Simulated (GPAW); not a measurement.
# A GW chain in GPAW: BTe (GaSe-type monolayer), part 2 of 2

How does a plane-wave GW calculation on BTe (GaSe-type monolayer) run from the first input to the gap?

GPAW 26.7.0; PBE and many-body steps on it, plane waves. Known limits of the many-body steps: not at the basis limit; no spin-orbit coupling.

So far. Step 3 (Ground state): The gap is indirect, with the least direct gap 0.86 eV higher. Step 4 (Empty states on the mesh, 9×9×1 mesh, 267 bands): On this mesh the gap is 1.519 eV.

**5. Screening and self-energy, 9×9×1 mesh, 119 bands, screening to 48 eV**

Now the one-shot GW correction: screening in the RPA, then the self-energy of the levels asked for.

This step: G0W0 on PBE, plane waves, PAW.

File run.py:

```python
import json
import numpy as np
from gpaw.mpi import world
from gpaw.response.g0w0 import G0W0

gw = G0W0('full.gpw',
    filename='gw',
    kpts=[0, 6],
    bands=(7, 11),
    ecut=48,
    nbands=119,
    truncation='2D',
    integrate_gamma='sphere',
    q0_correction=True,
    frequencies={'type': 'nonlinear', 'domega0': 0.15, 'omega2': 15.0},
    eta=0.1,
    nblocksmax=True)
gw.calculate()
res = {mode: {k: v for k, v in r.items() if k != 'sigma_eskwn'}
       for mode, r in gw.all_results.items()}

if world.rank == 0:
    with open('result.json', 'w') as f:
        json.dump(res, f, default=lambda x: x.tolist())
```

The run is started by

```sh
$ mpirun -n 4 gpaw python run.py
```

Numbers of over 12 decimals in the logs are rounded to 6 here.

The log of the run:

```text
Using integrator: PointIntegrator
NonLinearFrequencyDescriptor(from 0.000 to 58.382 eV, 150 points)
Nonperiodic BCs:  [False False  True]
Using integrator: PointIntegrator
NonLinearFrequencyDescriptor(from 0.000 to 58.382 eV, 150 points)
Nonperiodic BCs:  [False False  True]
Applying analytical 2D correction to W:
    Evaluating Gamma point contribution to W on a 17x17x1 grid
  ___  _ _ _
 |   || | | |
 | | || | | |
 |__ ||_____|
 |___|

BZ k-points: Symmetries present (total): 12

  [... matrices ...]
81 k-points: 9 x 9 x 1 Monkhorst-Pack grid
12 k-points in the irreducible part of the Brillouin zone
       k-points in crystal coordinates                weights
   0:     0.00000000    0.00000000    0.00000000          1/81
   1:     0.11111111    0.00000000    0.00000000          6/81
   2:     0.22222222   -0.11111111    0.00000000          6/81
   3:     0.22222222    0.00000000    0.00000000          6/81
   4:     0.33333333   -0.11111111    0.00000000         12/81
   5:     0.33333333    0.00000000    0.00000000          6/81
   6:     0.33333333    0.33333333    0.00000000          2/81
   7:     0.44444444   -0.22222222    0.00000000          6/81
   8:     0.44444444   -0.11111111    0.00000000         12/81
   9:     0.44444444    0.00000000    0.00000000          6/81
          ...
  11:     0.44444444    0.44444444    0.00000000          6/81

Distributing spins, k-points and bands (1 x 2 x 4) over 1 process
Number of blocks: 4

Quasi particle states:
k-points (IBZ indices): [0, 6]
Band range: (7, 11)
  [... matrices ...]
Computational parameters:
Plane wave cut-off: 48 eV
Number of bands: 119
Coulomb cutoff: 2D
Broadening: 0.1 eV

fxc modes: GW
Kernel: RPA
Using full-frequency real axis integration
Summing all q:

Calculating screened Coulomb potential
2D Coulomb truncation
NonLinearFrequencyDescriptor(from 0.000 to 58.382 eV, 150 points)
Removing empty qpoint cache files...

Calculating chi0 body with:
    Ground state adapter containing:
    Number of spins: 1
    Number of kpoints: 81
    Number of irreducible kpoints: 12
    Number of completely occupied states: 9
    Number of partially occupied states: 9
    Occupied states memory: 5.087219 M / cpu

    Linear response parametrization:
    q_c: [0.0, 0.0, 0.0]
    Number of frequency points: 150
    Planewave cutoff: 48.0
    Number of bands: 119
    Number of planewaves: 101
    Broadening (eta): 0.1
    comm.size: 4
    kncomm.size: 1
    blockcomm.size: 4

    Memory estimate of potentially large arrays:
        chi0_wGG: 5.837059 M / cpu
Integrating chi0 body.

Symmetries of q_c:
    Direct symmetries (Uq -> q): 12
    Indirect symmetries (TUq -> q): 12
In total 24 allowed symmetries.

  [... matrices ...]
12 groups of equivalent kpoints. 85.185185% reduction.

Integral kind: spectral function
Integrating chi0 head and wings.

Symmetries of q_c:
    Direct symmetries (Uq -> q): 12
    Indirect symmetries (TUq -> q): 12
In total 24 allowed symmetries.

  [... matrices ...]
12 groups of equivalent kpoints. 85.185185% reduction.

Integral kind: spectral function wings

Calculating chi0 body with:
    Ground state adapter containing:
    Number of spins: 1
    Number of kpoints: 81
    Number of irreducible kpoints: 12
    Number of completely occupied states: 9
    Number of partially occupied states: 9
[... the further q-points ...]

Results:
f:      Occupation numbers
eps:     KS-eigenvalues [eV]
vxc:     KS vxc [eV]
exx:     Exact exchange [eV]
sigma:   Self-energies [eV]
dsigma:  Self-energy derivatives
Z:       Renormalization factors
qp:      QP-energies [eV]

k-point 0 (0): (0.000, 0.000, 0.000)                GW
band       f     eps     vxc     exx   sigma  dsigma       Z      qp
                                                                   GW
   7   1.000   1.035 -15.073 -16.065   0.912  -0.275   0.784   0.972
   8   1.000   1.035 -15.073 -16.065   0.912  -0.275   0.784   0.972
   9   0.000   3.411 -14.212  -9.449  -3.313  -0.300   0.769   4.526
  10   0.000   3.810 -13.691  -9.252  -3.056  -0.300   0.769   4.874

k-point 1 (6): (0.333, 0.333, 0.000)                GW
band       f     eps     vxc     exx   sigma  dsigma       Z      qp
                                                                   GW
   7   1.000  -2.093 -13.113 -15.955   2.156  -0.359   0.736  -2.597
   8   1.000  -0.152 -13.783 -15.959   1.597  -0.296   0.772  -0.600
   9   0.000   2.554 -10.677  -6.792  -2.968  -0.279   0.782   3.271
  10   0.000   4.724 -11.596  -7.138  -3.406  -0.306   0.766   5.530
```

It took 2.9 min on 4 MPI ranks of Arm Neoverse V1, shared host; peak memory 2.1 GiB.

This step gave:

```
G0W0 gap on the points computed              : 2.299 eV
least direct G0W0 gap on the computed points : 3.554 eV
Z at the valence top                         : 0.7842
Z at the conduction bottom                   : 0.7821
starting gap on the mesh                     : 1.519 eV
k of the valence top                         : 0, 0, 0
k of the conduction bottom                   : 0.3333, 0.3333, 0
```

The gap on the mesh goes from 1.52 eV to 2.30 eV, a correction of +0.78 eV.

Limits: finite bands, cutoff and mesh; no spin-orbit coupling. v1 is the top filled band, c1 the lowest empty one. Levels before and after the correction, in eV, zero at the valence-band top of each column:

|  | conduction bottom | valence top |
| --- | --- | --- |
| Kohn-Sham | 1.52 | 0.00 |
| G0W0 | 2.30 | 0.00 |

|  | level | energy (eV) |
| --- | --- | --- |
| Kohn-Sham | Γ v2-v1 | 0.000 |
| Kohn-Sham | Γ c1 | 2.376 |
| Kohn-Sham | Γ c2 | 2.775 |
| Kohn-Sham | (0.333 0.333 0) v2 | -3.127 |
| Kohn-Sham | (0.333 0.333 0) v1 | -1.187 |
| Kohn-Sham | (0.333 0.333 0) c1 | 1.519 |
| Kohn-Sham | (0.333 0.333 0) c2 | 3.689 |
| G0W0 | Γ v2-v1 | 0.000 |
| G0W0 | Γ c1 | 3.554 |
| G0W0 | Γ c2 | 3.901 |
| G0W0 | (0.333 0.333 0) v2 | -3.569 |
| G0W0 | (0.333 0.333 0) v1 | -1.572 |
| G0W0 | (0.333 0.333 0) c1 | 2.299 |
| G0W0 | (0.333 0.333 0) c2 | 4.558 |

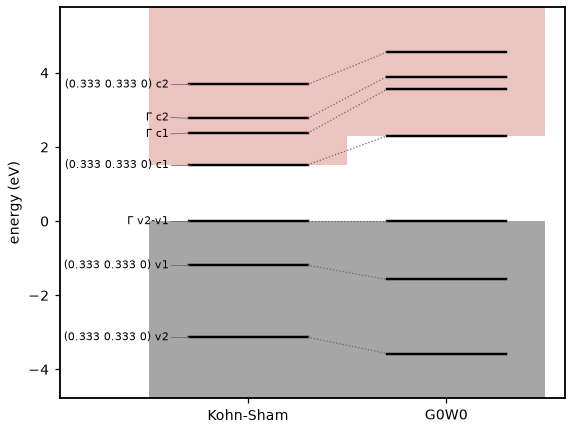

Levels before and after the correction. Shaded: valence and conduction bands.

**6. Where the time went**

Times are wall times on 4 MPI ranks of Arm Neoverse V1, shared host, good to a factor of about two.

```
                     step     time  share  memory (GiB)
               relaxation     50 s   10 %           1.1
             ground state     13 s    3 %          0.83
 empty states on the mesh  4.2 min   51 %           1.5
screening and self-energy  2.9 min   36 %           2.1
```

**7. Results**

| Item | Value |
| --- | --- |
| PBE gap | 1.52 eV, indirect |
| G0W0 gap on the mesh | 2.30 eV |
| GW settings | 9×9×1 mesh, 119 bands, screening to 48 eV, full frequency, Hilbert transform |
| known limits | not at the basis limit; no spin-orbit coupling |

In words: G0W0 moves the gap on the mesh from 1.52 eV to 2.30 eV (+0.78 eV), with Z of 0.78 and 0.78 at the edges. Only 2 of the mesh's irreducible points were corrected, so a valley elsewhere could overtake. Bands and cutoff are finite, so the gap is not at the basis limit. The miss can reach some tenths of an eV and take either sign; the mesh is an error of its own. These stock PAW sets were not made for GW; the filled d or f shell of Te lies in the frozen core, which bears on start and correction. In the G0W0 run levels were corrected at 2 k points alone, so a gap called «on the mesh» is the least over those, and an edge elsewhere would be missed. The many-body steps are scalar-relativistic: spin-orbit coupling is not in them.

[Paths, hosts, dates, memory and timing lines, banners, echoed tables and standing remarks are left out of the program output.]

[Logs are printed without paths, hosts, clocks, repeated set-up lines and the standing remarks that a program may print on its own settings, such as how far it seeks lower states.]

[Runs of the session that timed out or met a known fault of the program may be left out.]

[Hosts, paths, dates, database ids (printed as entryN), source tags and the programs' standing remarks are cut or masked in the printed files.]
